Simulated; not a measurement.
# CH6ClNSi: molecular dynamics, part 2 of 2

The plan is to follow the molecule's vibrations and see whether its bonds hold. The start is relaxed first. Runs: 150 steps of 1 fs at constant energy, with velocities drawn for 500 K; 150 steps of 1 fs at constant energy, with velocities drawn for 400 K. SMILES of the start: C[Si@H](N)Cl.

RKS PBE0-D4/6-31G*.

**8. The output, continued: dynamics from the last frame of an earlier run**

Output, continued, shortened:

```text
md step    76: t =    76.00 fs  T =   379.7 K  F+E_penalty+E_count = -23015.98033882 eV  E_kin = 0.392621 eV  conserved = -23015.58771796 eV  (28 SCF iters, 3 dispersion substeps)
[...]
md step    94: t =    94.00 fs  T =   341.4 K  F+E_penalty+E_count = -23015.93991886 eV  E_kin = 0.353020 eV  conserved = -23015.58689848 eV  (29 SCF iters, 3 dispersion substeps)
[...]
md step   112: t =   112.00 fs  T =   299.9 K  F+E_penalty+E_count = -23015.89676585 eV  E_kin = 0.310118 eV  conserved = -23015.58664745 eV  (28 SCF iters, 3 dispersion substeps)
[...]
md step   130: t =   130.00 fs  T =   423.3 K  F+E_penalty+E_count = -23016.02487044 eV  E_kin = 0.437766 eV  conserved = -23015.58710470 eV  (28 SCF iters, 3 dispersion substeps)
[...]
Atom 0 at    -0.170091    -0.009805     0.080104 Å, force     1.438361     0.226210    -0.280523 eV/Å
Atom 1 at    -0.101042    -0.139572     1.781322 Å, force    -0.432274    -0.156133     0.827736 eV/Å
Atom 2 at    -0.603436    -0.846817     2.328377 Å, force     0.411455     0.443870    -0.487553 eV/Å
Atom 3 at     0.424395     0.508680     2.378317 Å, force    -0.352863    -0.430071    -0.527118 eV/Å
Atom 4 at     1.957975     0.015346    -0.554736 Å, force    -1.428619    -0.138459     0.259719 eV/Å
Atom 5 at    -0.761646     1.585178    -0.703080 Å, force     0.431873    -0.081064    -0.098386 eV/Å
Atom 6 at    -1.819652     1.846777    -0.626295 Å, force    -0.087618    -0.325563    -0.070030 eV/Å
Atom 7 at    -0.193011     2.463184    -0.394559 Å, force     0.176504    -0.001287     0.333525 eV/Å
Atom 8 at    -0.452950     1.431134    -1.741193 Å, force    -0.405583     0.153058    -0.328615 eV/Å
Atom 9 at    -0.860831    -1.201740    -0.538402 Å, force     0.248765     0.309438     0.371243 eV/Å
Dipole moment:    -0.632303     0.111031     0.429833 e Å
```

Wall time 11 min (1 thread of Arm Neoverse V1, shared host); peak memory 0.16 GiB.

**9. Frames and traces**

The trajectory, every 6 steps (energies from step 0):

| time (fs) | T (K) | potential energy change (meV/atom) | total energy change (meV/atom) |
| --- | --- | --- | --- |
| 0.0 | 400 | 0.0 | 0.00 |
| 6.0 | 340 | 6.5 | 0.28 |
| 12.0 | 268 | 13.7 | 0.09 |
| 18.0 | 316 | 8.9 | 0.15 |
| 24.0 | 350 | 5.6 | 0.43 |
| 30.0 | 412 | -1.3 | -0.14 |
| 36.0 | 275 | 13.1 | 0.21 |
| 42.0 | 285 | 12.2 | 0.35 |
| 48.0 | 398 | 0.0 | -0.17 |
| 54.0 | 295 | 11.3 | 0.43 |
| 60.0 | 455 | -5.5 | 0.19 |
| 66.0 | 438 | -4.2 | -0.23 |
| 72.0 | 267 | 14.2 | 0.45 |
| 78.0 | 442 | -4.4 | 0.03 |
| 84.0 | 313 | 9.0 | 0.03 |
| 90.0 | 185 | 22.7 | 0.49 |
| 96.0 | 426 | -2.6 | 0.12 |
| 102.0 | 402 | -0.3 | -0.11 |
| 108.0 | 234 | 17.5 | 0.33 |
| 114.0 | 345 | 5.7 | -0.07 |
| 120.0 | 235 | 17.1 | 0.05 |
| 126.0 | 254 | 15.6 | 0.50 |
| 132.0 | 455 | -5.7 | 0.02 |
| 138.0 | 276 | 13.0 | 0.22 |
| 144.0 | 172 | 24.0 | 0.36 |
| 150.0 | 370 | 3.0 | -0.15 |

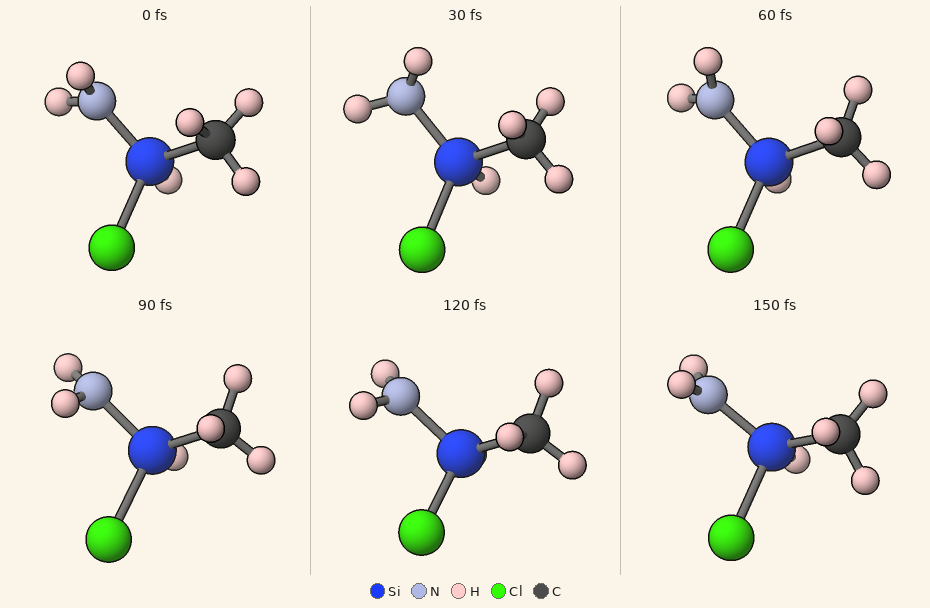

The system at six times, viewed from a chosen angle. Sticks join atoms within a bonding distance in each frame.

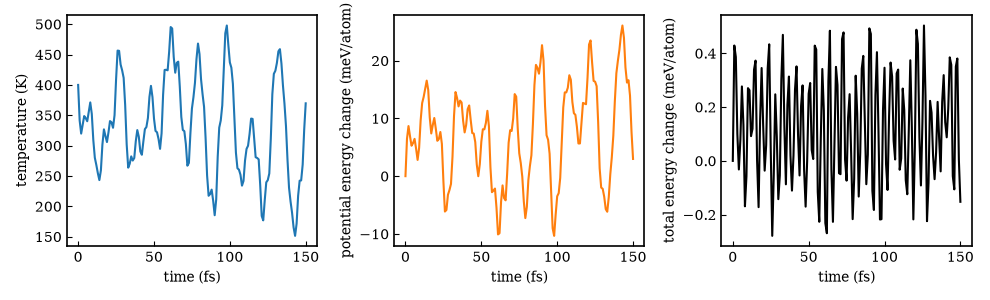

Time series of the run, each on its own scale.

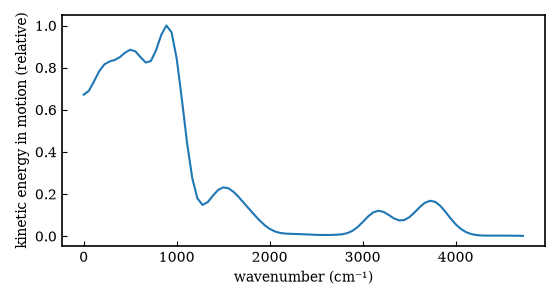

Power spectrum of the mass-weighted velocities; a run of 150 fs resolves no finer than about 440 cm⁻¹.

Maxima of the velocity power spectrum (cm⁻¹, relative height; resolution about 440 cm⁻¹): 500 (88), 890 (100), 1500 (23), 3170 (12), 3720 (17).

**10. Positions and forces**

Positions (Å) and forces (eV/Å):

```xyz
10
time_fs=19.0 T=306 dE=0.1008
Si   -0.114   -0.046    0.041    1.604   -0.686    1.069
N    -0.268   -0.039    1.784    0.867   -0.891    0.127
H     0.331   -0.453    2.534   -0.643    0.083   -1.498
H    -0.543    0.847    2.116   -0.426    1.349    0.533
Cl    1.985   -0.013   -0.593   -1.215   -0.020    0.298
C    -0.782    1.579   -0.576   -0.319    0.081    0.688
H    -1.847    1.766   -0.486   -0.441   -0.370    0.053
H    -0.325    2.329    0.076    0.285    0.105   -0.056
H    -0.505    1.806   -1.585    0.356    0.032   -0.744
H    -0.577   -1.403   -0.354   -0.069    0.317   -0.470
10
time_fs=38.0 T=307 dE=0.0960
Si    0.006    0.004    0.079   -1.381    1.154   -0.931
N    -0.333   -0.061    1.758    1.938   -1.684    0.547
H     0.435   -0.489    2.323   -1.212    0.448   -0.343
H    -0.670    0.771    2.192   -0.105    0.638    0.238
Cl    1.932   -0.036   -0.593    0.876   -0.123    0.236
C    -0.791    1.557   -0.574   -0.844    0.286    0.939
H    -1.879    1.461   -0.330    0.516    0.016   -0.445
H    -0.501    2.537   -0.174    0.317   -0.193    0.041
H    -0.652    1.567   -1.642   -0.162    0.106   -0.647
H    -0.657   -0.981   -0.800    0.056   -0.648    0.364
10
time_fs=56.0 T=384 dE=0.0156
Si    0.008    0.078    0.060   -0.893   -1.781    0.971
N    -0.277   -0.102    1.756    0.328   -0.199   -0.766
H    -0.026   -0.922    2.326   -0.224    0.988   -0.432
H    -0.513    0.750    2.217    0.041    0.250    1.055
Cl    1.943   -0.061   -0.577    0.962    0.470   -0.195
C    -0.881    1.567   -0.604    0.356   -0.013   -0.258
H    -1.931    1.542   -0.244    0.486    0.190   -0.433
H    -0.362    2.480   -0.279   -0.298   -0.003    0.043
H    -0.787    1.535   -1.712   -0.436    0.070    0.569
H    -0.449   -1.253   -0.393   -0.322    0.028   -0.553
10
time_fs=75.0 T=361 dE=0.0396
Si   -0.087    0.031    0.067    0.970    1.250   -0.950
N    -0.233   -0.050    1.769   -0.234   -0.208   -0.482
H    -0.422   -1.028    1.952    0.199    0.170    1.111
H     0.136    0.541    2.524   -0.214   -0.733   -0.682
Cl    2.020   -0.054   -0.567   -1.407    0.076    0.311
C    -0.914    1.599   -0.638    0.734   -0.664   -0.732
H    -1.901    1.620   -0.201   -0.480    0.188    0.297
H    -0.365    2.503   -0.386    0.034    0.230    0.240
H    -1.042    1.613   -1.744    0.211   -0.272    0.576
H    -0.756   -1.165   -0.524    0.188   -0.037    0.311
10
time_fs=94.0 T=341 dE=0.0631
Si   -0.105    0.033    0.025    0.463   -1.192    0.609
N    -0.191   -0.078    1.758    2.117    1.989   -0.916
H    -0.538   -0.800    2.340   -0.169   -0.865    0.283
H     0.710    0.337    2.102   -1.397   -0.679    0.259
Cl    1.982   -0.033   -0.531   -1.070    0.078    0.207
C    -0.855    1.571   -0.622    0.293    0.076   -1.301
H    -1.847    1.671   -0.244   -0.889    0.160    0.770
H    -0.301    2.489   -0.473    0.204    0.267    0.225
H    -1.018    1.461   -1.703    0.306    0.003   -0.093
H    -0.789   -1.163   -0.561    0.143    0.162   -0.044
10
time_fs=112.0 T=300 dE=0.1062
Si   -0.055   -0.011    0.011   -1.221    0.940    0.119
N    -0.079   -0.046    1.724    0.533    0.509    0.617
H    -0.551   -0.878    1.975   -0.514   -0.936    0.985
H     0.686    0.171    2.398   -0.899   -0.224   -1.196
Cl    1.871   -0.007   -0.488    2.002   -0.033   -0.885
C    -0.808    1.578   -0.678   -0.377    0.063    1.006
H    -1.808    1.799   -0.226    0.673   -0.292   -0.231
H    -0.127    2.388   -0.345   -0.314   -0.180   -0.401
H    -0.935    1.579   -1.758    0.207    0.089   -0.257
H    -0.675   -1.245   -0.559   -0.092    0.063    0.243
10
time_fs=131.0 T=436 dE=-0.0356
Si   -0.119   -0.007    0.034    0.197   -0.546    0.181
N    -0.086   -0.117    1.743    1.727    1.610    0.262
H    -0.531   -0.753    2.360   -0.450   -0.623    0.227
H     0.744    0.344    2.193   -1.329   -0.700   -0.491
Cl    1.899    0.015   -0.508    0.112   -0.245   -0.203
C    -0.741    1.568   -0.709   -1.114    0.345    1.271
H    -1.784    1.721   -0.298    0.792   -0.069   -0.704
H    -0.148    2.420   -0.328   -0.077   -0.231   -0.411
H    -0.743    1.511   -1.796   -0.048    0.234   -0.126
H    -0.854   -1.210   -0.485    0.191    0.226   -0.005
10
time_fs=150.0 T=370 dE=0.0298
Si   -0.170   -0.010    0.080    1.438    0.226   -0.281
N    -0.101   -0.140    1.781   -0.432   -0.156    0.828
H    -0.603   -0.847    2.328    0.411    0.444   -0.488
H     0.424    0.509    2.378   -0.353   -0.430   -0.527
Cl    1.958    0.015   -0.555   -1.429   -0.139    0.260
C    -0.762    1.585   -0.703    0.432   -0.081   -0.098
H    -1.820    1.847   -0.626   -0.088   -0.326   -0.070
H    -0.193    2.463   -0.395    0.176   -0.001    0.334
H    -0.453    1.431   -1.741   -0.406    0.153   -0.329
H    -0.861   -1.202   -0.538    0.249    0.309    0.371
```

On run 2: The temperature starts at 400 K and averages 314 K in the second half, where it ranges from 151 to 498 K. The total energy strays from its start by at most 0.50 meV/atom, 1.5 % of the mean kinetic energy, which is good for a step of 1 fs. No bond forms or breaks.

**11. Outcome**

The summary covers parts 1 to 2.

| quantity | value |
| --- | --- |
| relaxation of the start | 11 moves, 0.589 eV lower |
| run 1: length | 150 steps of 1 fs |
| run 1: temperature, first and last step | 500 and 198 K |
| run 1: temperature, second half | mean 247 K, from 151 to 375 K |
| run 1: potential energy, second half | +27 meV/atom from this run's first step |
| run 1: largest change of the total energy | 1.43 meV/atom |
| run 1: bonds formed or broken | 0 |
| run 2: length | 150 steps of 1 fs |
| run 2: temperature, first and last step | 400 and 370 K |
| run 2: temperature, second half | mean 314 K, from 151 to 498 K |
| run 2: potential energy, second half | +9 meV/atom from this run's first step |
| run 2: largest change of the total energy | 0.50 meV/atom |
| run 2: bonds formed or broken | 0 |

What this shows: Mean temperatures of the second halves: 247 K, 314 K. No bond formed or broke in any run. 150 fs on 10 atoms is far too short and small for converged averages. The nuclei move classically, without zero-point motion, which matters most for hydrogen.
